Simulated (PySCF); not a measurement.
C$_{2}$H$_{5}$ClS$_{2}$Si: NMR shielding calculation

C$_{2}$H$_{5}$ClS$_{2}$Si, SMILES Cl[SiH]1SCCS1, computed with GIAO PBE0/pcSseg-1 NMR shielding, non-relativistic, gas phase (PySCF 2.14.0).

The geometry comes from this level: GFN2-xTB, MD frame at 625 fs, 400 K. It belongs to a series of runs on one base structure; here: MD frame at 625 fs, 400 K. Figures and captions count atoms from 1; the log counts them from 0 in places.

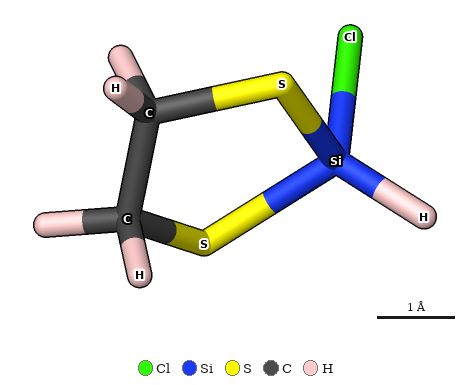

Fig. 1: The structure (stick view, seen at a tilt). Bond lengths as drawn: Cl–Si 2.05 Å, C–C 1.49 Å, C–H 1.08 to 1.14 Å, C–S 1.80 to 1.86 Å, H–Si 1.42 Å and S–Si 2.10 to 2.14 Å.

Input file:
```
{"job": {"kind": "nmr", "xc": "PBE0", "basis": "pcSseg-1", "pop": false}, "charge": 0, "multiplicity": 1}
Cl     3.317100    -1.051000    -1.036900
Si     1.785500    -1.979100    -0.032800
S      0.033400    -1.913400    -1.189500
C     -0.983500    -0.769300    -0.133100
C     -0.081700     0.248300     0.472900
S      1.329500    -0.432800     1.367100
H      2.031200    -3.146500     0.740000
H     -1.676400    -0.284200    -0.891500
H     -1.572500    -1.298800     0.604700
H      0.347700     0.884200    -0.334000
H     -0.501300     0.936100     1.213000
```

The first line tells a small driver script what to run in PySCF; the rest is the geometry in Å.

Run on 1 CPU thread, shared host.

Run as:
```bash
OMP_NUM_THREADS=1 python <driver script> task.json out
```

The program's output:
```
coarse grid: 11768 points
cycle   1  E = -1624.5946985674  dE =  7.651e-01  |g| = 3.451e-01  |ddm| = 3.272e+00
cycle   2  E = -1624.5870213414  dE =  7.677e-03  |g| = 4.061e-01  |ddm| = 1.040e+00
cycle   3  E = -1624.6313709229  dE = -4.435e-02  |g| = 4.416e-02  |ddm| = 5.713e-01
cycle   4  E = -1624.6318540466  dE = -4.831e-04  |g| = 2.023e-02  |ddm| = 9.187e-02
cycle   5  E = -1624.6319668890  dE = -1.128e-04  |g| = 5.608e-03  |ddm| = 3.170e-02
cycle   6  E = -1624.6319734468  dE = -6.558e-06  |g| = 2.267e-03  |ddm| = 6.607e-03
final grid: 96440 points
cycle   7  E = -1624.6697315311  dE = -2.530e-05  |g| = 5.855e-03  |ddm| = 2.239e-02
cycle   8  E = -1624.6697283881  dE =  3.143e-06  |g| = 6.523e-03  |ddm| = 1.201e-02
cycle   9  E = -1624.6697381537  dE = -9.766e-06  |g| = 9.078e-04  |ddm| = 7.199e-03
cycle  10  E = -1624.6697383672  dE = -2.135e-07  |g| = 2.307e-04  |ddm| = 1.215e-03
cycle  11  E = -1624.6697383821  dE = -1.493e-08  |g| = 3.202e-05  |ddm| = 3.066e-04
cycle  12  E = -1624.6697383824  dE = -2.656e-10  |g| = 1.390e-05  |ddm| = 5.956e-05
```

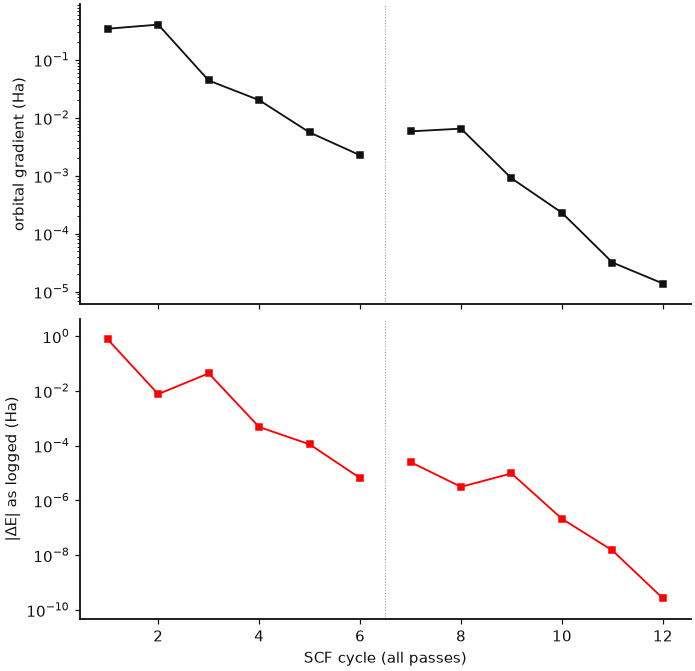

Fig. 2: Convergence of the self-consistent field: orbital gradient and size of the energy change against the SCF cycle. The dotted line marks the change from a coarse to the final integration grid. The first 6 cycles use a coarse grid, the final grid takes over at cycle 7, and the field converges after 12 cycles in all.

```
converged SCF energy = -1624.6697383824

GIAO shielding tensors (ppm)
atom      isotropic    diamagn.    paramagn.     s11        s22        s33       span
  0 Cl     804.706    1147.372    -342.666    724.447    756.181    933.490    209.043
  1 Si     314.004     879.028    -565.024    276.515    315.446    350.052     73.537
  2 S      549.926    1057.335    -507.409    410.669    537.592    701.518    290.849
  3 C      133.057     249.725    -116.668     83.218    153.878    162.075     78.857
  4 C      151.690     251.352     -99.662    122.643    159.599    172.829     50.185
  5 S      523.553    1058.608    -535.055    363.869    556.424    650.365    286.497
  6 H       25.551      27.059      -1.507     21.160     22.665     32.829     11.669
  7 H       27.040      29.143      -2.103     20.554     24.832     35.734     15.181
  8 H       28.643      30.213      -1.570     22.690     26.678     36.563     13.873
  9 H       28.207      31.336      -3.129     22.518     26.516     35.587     13.069
 10 H       28.471      30.790      -2.319     21.481     26.404     37.529     16.047
```

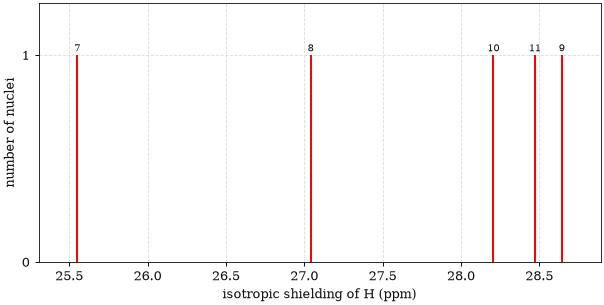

Fig. 3: Isotropic shieldings of the hydrogen nuclei in this fixed geometry, labelled by atom number; shielding grows to the right, so chemical shift grows to the left. The least shielded is H7 (25.6 ppm), the most shielded H9 (28.6 ppm).

Summary:

```json
{"quantity": "outcome", "value": "converged"}
{"quantity": "total energy", "value": "−1624.669738 hartree"}
{"quantity": "HOMO", "value": "−6.97 eV"}
{"quantity": "LUMO", "value": "−1.10 eV"}
{"quantity": "dipole moment", "value": "2.17 D"}
{"quantity": "isotropic shielding, Cl", "value": "804.7 ppm"}
{"quantity": "isotropic shielding, Si", "value": "314.0 ppm"}
{"quantity": "isotropic shielding, S", "value": "523.6 to 549.9 ppm"}
{"quantity": "isotropic shielding, C", "value": "133.1 to 151.7 ppm"}
{"quantity": "isotropic shielding, H", "value": "25.6 to 28.6 ppm"}
{"quantity": "wall time", "value": "24 s"}
{"quantity": "peak memory", "value": "0.82 GiB"}
```

Hardware used: one thread of AMD EPYC. The machine was shared with other jobs.
